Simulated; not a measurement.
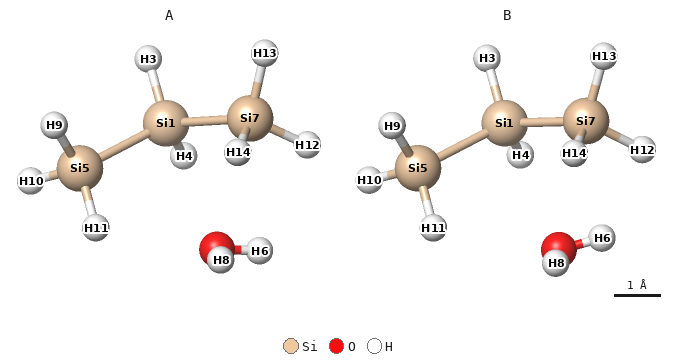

Two geometries of Si3H10O, drawn at one scale. One is the start of a relaxation, the other its converged end. A ball-and-stick model, seen face on.

The calculation used RKS PBE/def2-SVP. (no spin polarisation; force threshold 0.03 eV/Å; at most 50 steps)

### Which of the two is the end point?

Structure A is the relaxed one. The run was meant to prepare an end point of a later path (reaction) calculation, from a guessed geometry; whether the relaxed structure still is that end point isn't judged here. The atom that moves furthest after the best rigid fit is an H atom (0.36 Å). By element the largest moves are H 0.36 Å, Si 0.09 Å, O 0.09 Å. Some distances before and after: Si–Si 2.259 → 2.357 Å. After 4 accepted moves (5 points after the start) the energy has fallen by 0.075 eV. The largest force component goes from 1.1 to 0.014 eV/Å. The line search rejected the trial step at point 3 of the run, counted from 0. Cost: 11 s on 2 threads of AMD EPYC 9B14 (Zen 4) (shared host), peak memory 0.18 GiB.
